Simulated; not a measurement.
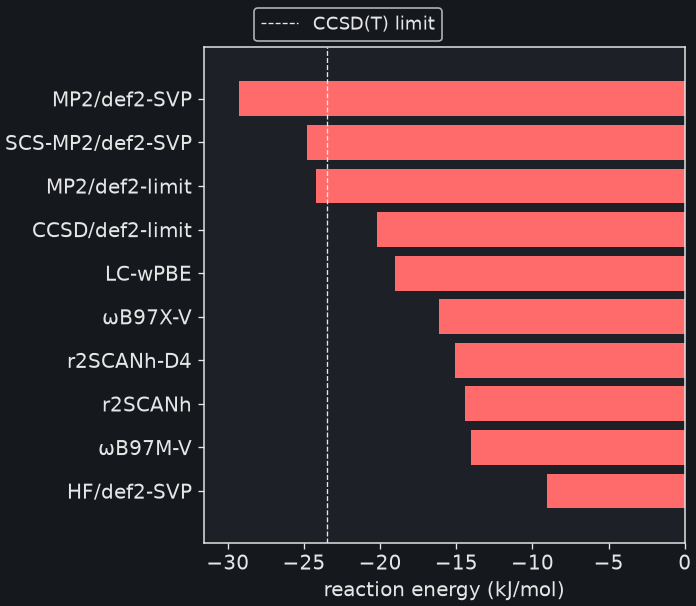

Electronic reaction energy of AsNH₄Te (N[AsH][TeH]) + CH₆BGa (C[BH][GaH2]) → CH₆BGaTe (C[B]([GaH2])[TeH]) + AsNH₄ (N[AsH2]) (SMILES in brackets) at several levels (functionals in def2-TZVPP unless a basis is named), isolated molecules at PBE0-D4 triple-zeta geometries, minima by their frequencies, no zero-point or thermal terms. The line is frozen-core CCSD(T) at the basis limit (MP2 extrapolated from triple and quadruple zeta, plus CCSD(T) less MP2 in a smaller set). No dispersion term is added to LC-wPBE and r2SCANh. The distance of MP2/def2-SVP, SCS-MP2/def2-SVP and HF/def2-SVP to the limit includes basis error. Core potentials past Kr. The limit lies 5.5 kJ/mol from CCSD(T)/def2-TZVPP, so the line itself is uncertain by a part of that.

### What do zero-point energy and temperature add?

Zero-point change −0.8 kJ/mol; at 298.15 K and 1 bar the CCSD(T) limit plus thermal terms gives an enthalpy of reaction of −24.2 and a free energy of −25.2 kJ/mol (harmonic PBE0-D4 modes, ideal gas).

### Give the values.

| level | kJ/mol | less CCSD(T) limit |
| --- | --- | --- |
| MP2/def2-SVP | −29.2 | −5.8 |
| SCS-MP2/def2-SVP | −24.8 | −1.3 |
| MP2/def2-limit | −24.2 | −0.7 |
| CCSD/def2-limit | −20.2 | 3.3 |
| LC-wPBE | −19.0 | 4.5 |
| ωB97X-V | −16.1 | 7.4 |
| r2SCANh-D4 | −15.1 | 8.4 |
| r2SCANh | −14.4 | 9.0 |
| ωB97M-V | −14.1 | 9.4 |
| HF/def2-SVP | −9.0 | 14.5 |
| CCSD(T) limit | −23.5 | 0.0 |

Note: no scalar relativity up to krypton; outer-core shells are correlated without core-valence functions, which makes the correlated values less sure; spin-orbit coupling is left out, and with Te it can shift these values.
